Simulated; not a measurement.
**CH7GaN2O (SMILES C[O][Ga]([NH2])[NH2]): density, localisation and related maps**

Input file:

```
crystal:
  periodic: [false, false, false]
  atoms:
    - symbol: C
      position_ang: [-1.365562, 0.303089, 1.576781]
    - symbol: Ga
      position_ang: [0.339590, -0.310062, -0.566642]
    - symbol: "N"
      position_ang: [1.298343, 1.222156, -0.434810]
    - symbol: N
      position_ang: [0.640229, -1.631176, -1.761713]
    - symbol: O
      position_ang: [-1.024487, -0.580910, 0.558164]
    - symbol: H
      position_ang: [-2.290289, -0.044417, 2.070906]
    - symbol: H
      position_ang: [-0.589525, 0.377724, 2.366180]
    - symbol: H
      position_ang: [-1.561968, 1.333811, 1.216664]
    - symbol: H
      position_ang: [2.183250, 1.353607, -0.907631]
    - symbol: H
      position_ang: [1.223594, 1.824064, 0.375369]
    - symbol: H
      position_ang: [1.204349, -1.496755, -2.590584]
    - symbol: H
      position_ang: [-0.057525, -2.351141, -1.902666]
basis:
  gaussian:
    orbitals: def2-SVPD
hamiltonian:
  xc: pbe0
output: {forces: true, orbitals: {seedname: orbitals}}
```

Launched as:

```sh
dft run input.yaml --threads 2 --pin off --max-ram 5220MiB --events-out events.jsonl --progress --plain --runs-dir runs
```

Geometry: PBE0-D4/def2-SVP.

Method: isolated molecule in a Gaussian basis; Kohn-Sham density functional theory, functional PBE0.

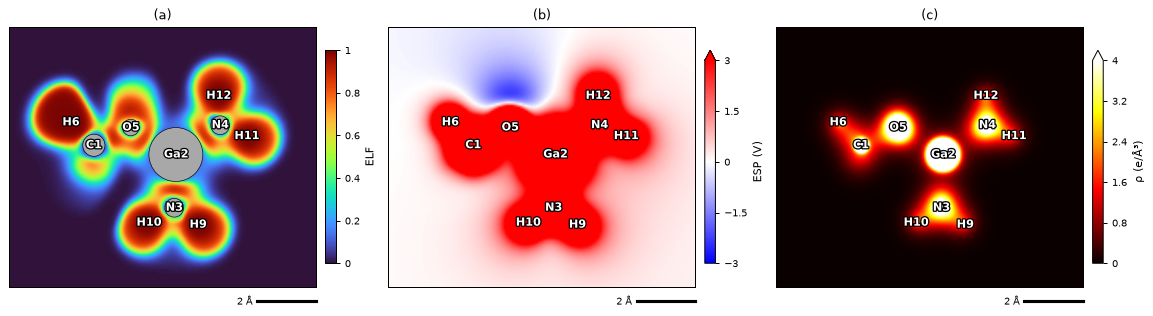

Figure 1. (a) ELF; (b) electrostatic potential; (c) total electron density on the plane of atoms C1, O5 and Ga2. Grey discs cover the atomic cores in the ELF map.

Question: Read the bonding off the picture.

Answer: The plane passes through C, Ga, N, O and H nuclei. C–O (1.39 Å): ρ at the midpoint is about 2.1 e/Å³, with its minimum of 1.8 e/Å³ about 0.5 Å from C; the ELF peaks at about 0.90 between the atoms: a shared but strongly polarised pair. Ga–O (1.79 Å): ρ at the midpoint is about 0.88 e/Å³; the ELF peaks at about 0.85 in the valence shell of O, 0.6 Å from its nucleus, and is about 0.25 at the midpoint. Ga–N (1.81 Å): the density is about 0.95 e/Å³ at the midpoint; the ELF peaks at about 0.85 in the valence shell of N, 0.6 Å from its nucleus, and is about 0.35 at the midpoint. N–H (1.01 Å): ρ at the midpoint is about 2.8 e/Å³; the ELF climbs to about 1 towards the hydrogen, as it does in any bond to H (a covalent bond by its length). C–H (1.10 Å): the density is about 1.9 e/Å³ at the midpoint; the ELF climbs to about 1 towards the hydrogen; a covalent bond by its length. The ELF also peaks beside O5, away from the bonds: lone-pair regions. In this plane, outside the dense part of the molecule, the potential is most negative (−2.3 V) near O5.

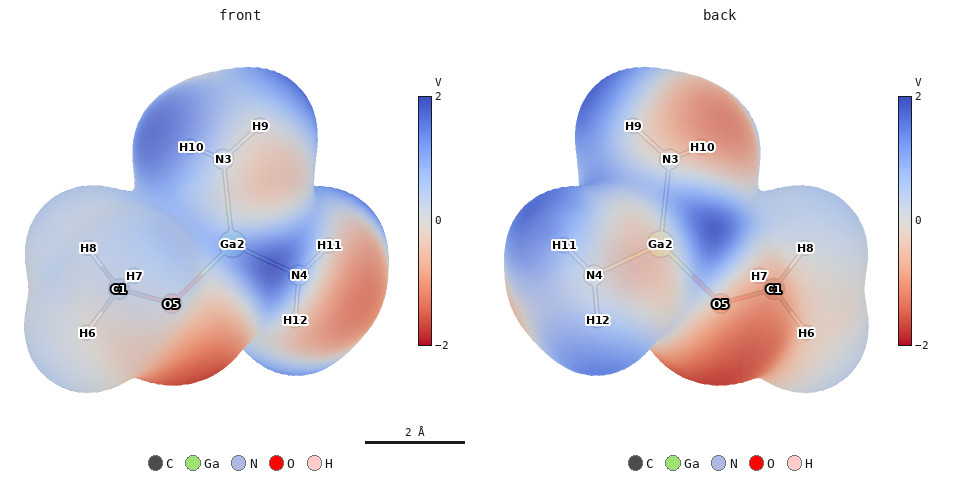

Figure 2. The molecular electrostatic potential painted on the density surface at 0.002 e/bohr³, seen from the front and from behind; the colour scale runs from red (negative) to blue (positive).

Question: Which sites attract a positive test charge, and which a negative one?

Answer: A positive charge is drawn to the negative regions and a negative charge to the positive ones. The most negative region (about −1.7 V, or −39 kcal/mol for a unit charge) lies over O5, the most positive (about +1.8 V, or +42 kcal/mol for a unit charge) over Ga2. O5 is a likely acceptor of a hydrogen bond.

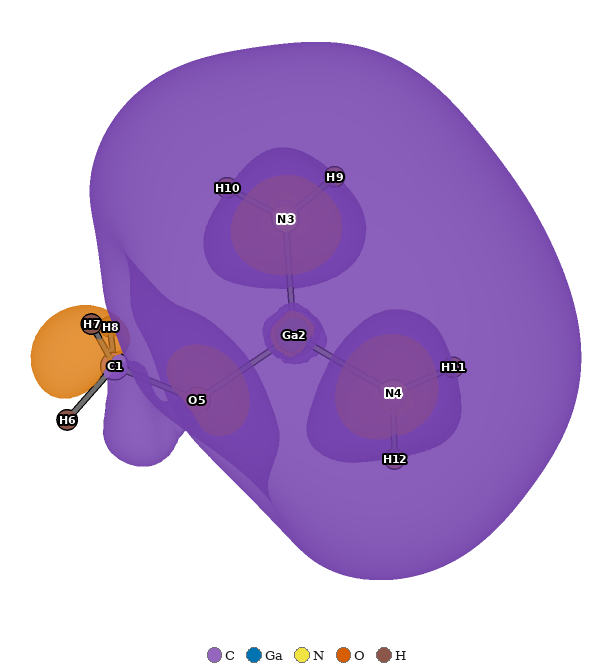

Figure 3. The LUMO at ±0.04 Å⁻³ᐟ² (orange and purple are the two phases), seen across its widest extent.

Question: Where does this orbital lie, and at what energy?

Answer: Its weight (Hirshfeld) is mainly on Ga2 (about 45 %), H9 (about 10 %), H11 (about 10 %), N3 (about 10 %), N4 (about 5 %) and H10 (about 5 %). Its energy is −0.48 eV.

The run behind this (12 atoms in its input) took 7.2 s on 2 threads of Arm Neoverse V1. The host was shared, and the program was a development build.
